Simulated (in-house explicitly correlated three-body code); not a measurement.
Two electrons around a point charge Z = 32.866. Computed variationally in 260 exponentially correlated functions with an in-house code, non-relativistic, converged to about 10⁻⁸ of the energy. Wanted, and plotted below: the bound S and P states that converged, by term and principal number n, on a logarithmic scale of binding.

The ground state is bound by 14.14 keV. The n = 2 states drawn run, from the deepest, 2 ³S (3507 eV), 2 ³P (3474 eV), 2 ¹S (3470 eV), 2 ¹P (3446 eV). Exchange puts 2 ³S below 2 ¹S by 37.4 eV and 2 ³P below 2 ¹P by 28.3 eV. Quantum defects n − (Z − 1)/√(2 E(binding)): 2 ³S 0.015, 2 ³P 0.006, 2 ¹S 0.005, 2 ¹P −0.002.

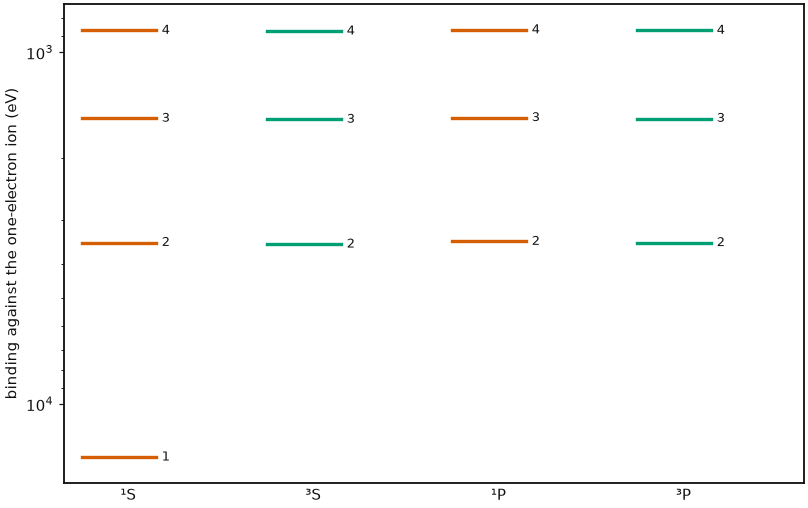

Run time: the calculation behind this took 68 s on one thread of Arm Neoverse N1. The host was shared with other jobs.
